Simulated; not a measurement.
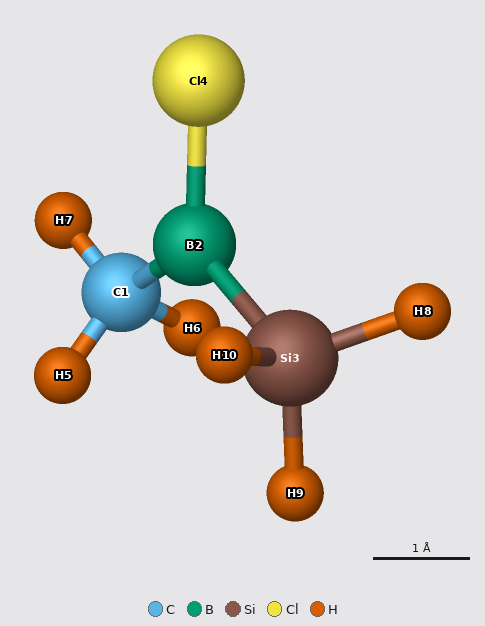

The structure as given in the input (ball-and-stick view, seen at a tilt; atoms are numbered from 1 in the order of the input).

**CH$_{6}$BClSi: one change and its effect**

System: CH$_{6}$BClSi, SMILES CB([SiH3])Cl.
Method of the first run: RKS PBE0-D4/def2-TZVPP.

The geometry comes from this level: PBE0-D4/def2-TZVP. Text and figures count atoms from 1; the logs count them from 0 in places.

The input, the first run:
```yaml
crystal:
  periodic: [false, false, false]
  atoms:
    - {symbol: C, position_ang: [-0.588371, 1.315542, -0.663439]}
    - {symbol: B, position_ang: [-0.310425, -0.206836, -0.540774]}
    - {symbol: Si, position_ang: [0.767892, -1.065908, 0.944312]}
    - {symbol: Cl, position_ang: [-0.967638, -1.307145, -1.745230]}
    - {symbol: H, position_ang: [0.323408, 1.898295, -0.494706]}
    - {symbol: H, position_ang: [-1.258473, 1.599048, 0.160645]}
    - {symbol: H, position_ang: [-1.052288, 1.620893, -1.602378]}
    - {symbol: H, position_ang: [0.002968, -2.179429, 1.569439]}
    - {symbol: H, position_ang: [1.146301, -0.093225, 2.007258]}
    - {symbol: H, position_ang: [2.019928, -1.632532, 0.367672]}
basis:
  gaussian: {orbitals: def2-TZVPP}
hamiltonian: {xc: pbe0, dispersion: d4}
output: {orbitals: {seedname: orbitals}}
```

Hardware: 2 CPU threads, shared host.

Output (the first run):
```
Functional definition: PBE0
  parameter a = 0.25
  parameter kappa = 0.804
  parameter beta = 0.06672455060314922
  exchange = (1 - a)*pbe_x(kappa = kappa, mu = beta*pi^2/3) + a*exact_x
  correlation = pbe_c(beta = beta)
1319 factors; their error is unknown
mean field evaluation 1: about -22198.0362 eV, gradient 4.9e1 eV
mean field evaluation 2: about -22195.9837 eV, gradient 5.4e1 eV
mean field evaluation 4: about -22203.6150 eV, gradient 3.0e0 eV
mean field evaluation 8: about -22203.6342 eV, gradient 2.0e-2 eV
mean field evaluation 16: about -22203.6765 eV, gradient 2.4e-5 eV
mean field -22203.67651376 eV, -815.9700616882 hartree, gradient 2.4e-5 eV, S^2 0.000000; 0 other end points of the search recorded, 0 dependent functions left out
reference -22203.67654794 eV, -815.9700629442 hartree; 24, 24 occupied and 206, 206 virtual orbitals, 1319 factors
Total energy: -22203.85463137 eV, -815.9766073898 hartree
```

The input of the second run differs as follows (lines with − go, lines with + come):
```diff
-  gaussian: {orbitals: def2-TZVPP}
+  gaussian: {orbitals: def2-SVP}
```

What does this change do to the results?

The total energy of the second run is 206.1 kcal/mol higher, which measures the change of settings and not a stability. The HOMO goes from −7.83 to −7.76 eV. The LUMO goes from −1.78 to −1.64 eV. The basis functions go from 230 to 94.

Output (the second run):
```
Functional definition: PBE0
  parameter a = 0.25
  parameter kappa = 0.804
  parameter beta = 0.06672455060314922
  exchange = (1 - a)*pbe_x(kappa = kappa, mu = beta*pi^2/3) + a*exact_x
  correlation = pbe_c(beta = beta)
1069 factors; their error is unknown
mean field evaluation 1: about -22190.6664 eV, gradient 4.0e1 eV
mean field evaluation 2: about -22189.7188 eV, gradient 4.3e1 eV
mean field evaluation 4: about -22194.6395 eV, gradient 1.8e0 eV
mean field evaluation 8: about -22194.6479 eV, gradient 5.1e-2 eV
mean field evaluation 16: about -22194.7399 eV, gradient 3.6e-5 eV
mean field -22194.73992327 eV, -815.6416480452 hartree, gradient 3.6e-5 eV, S^2 0.000000; 0 other end points of the search recorded, 0 dependent functions left out
reference -22194.73994994 eV, -815.6416490251 hartree; 24, 24 occupied and 70, 70 virtual orbitals, 1069 factors
Total energy: -22194.91803337 eV, -815.6481934707 hartree
```

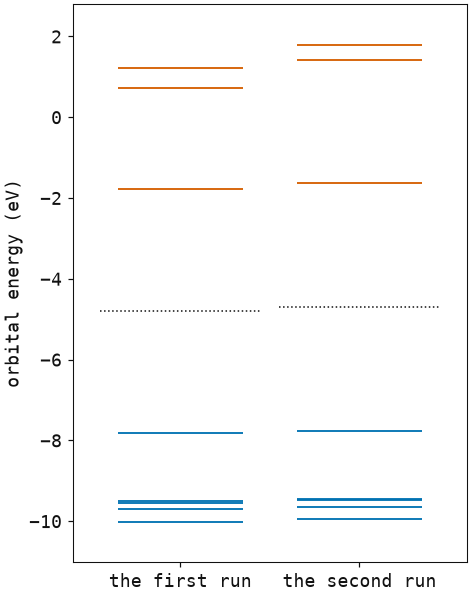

The five highest filled and three lowest empty orbital energies of the two runs; the dotted lines part filled from empty levels. The HOMO–LUMO gap is 6.06 eV in the first run and 6.12 eV in the second run.

The two runs side by side:

```tsv
quantity	the first run	the second run
outcome	converged	converged
total energy (hartree)	−815.976607	−815.648193
HOMO (eV)	−7.83	−7.76
LUMO (eV)	−1.78	−1.64
basis functions	230	94
wall time (shared host)	6.5 s	2.3 s
```
